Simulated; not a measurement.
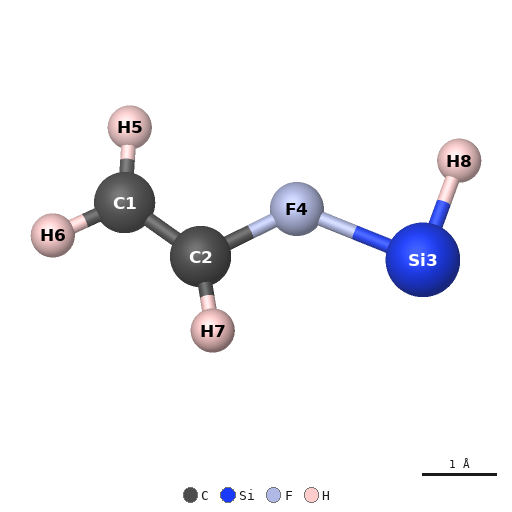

Charge +1, singlet. Computed geometry: PBE0-D4/def2-TZVP optimisation. No frequency run is at hand to confirm it as a minimum.

Question: Describe the coordination of atom 4.

Answer: F4 has 2 neighbours (C2 at 1.48, Si3 at 1.87 Å); the arrangement is bent.

Question: How are the neighbours of atom 1 arranged?

Answer: C1 has 3 neighbours (C2 at 1.30, H5 at 1.08, H6 at 1.08 Å); the arrangement is trigonal planar.

Question: Describe the coordination of atom 2.

Answer: C2 has 3 neighbours (C1 at 1.30, F4 at 1.48, H7 at 1.08 Å); the arrangement is trigonal planar.

Question: How are the neighbours of atom 3 arranged?

Answer: Si3 has 2 neighbours (F4 at 1.87, H8 at 1.51 Å); the arrangement is bent.

Question: What is the dihedral angle C1–C2–F4–Si3?

Answer: 179° in size, that is anti.

Run time: a run of the PBE0-D4/def2-TZVP calculation behind this (8 atoms in its input) took 44 s (wall time) on 2 threads of Arm Neoverse V1. The host was shared, and the program was a development build.
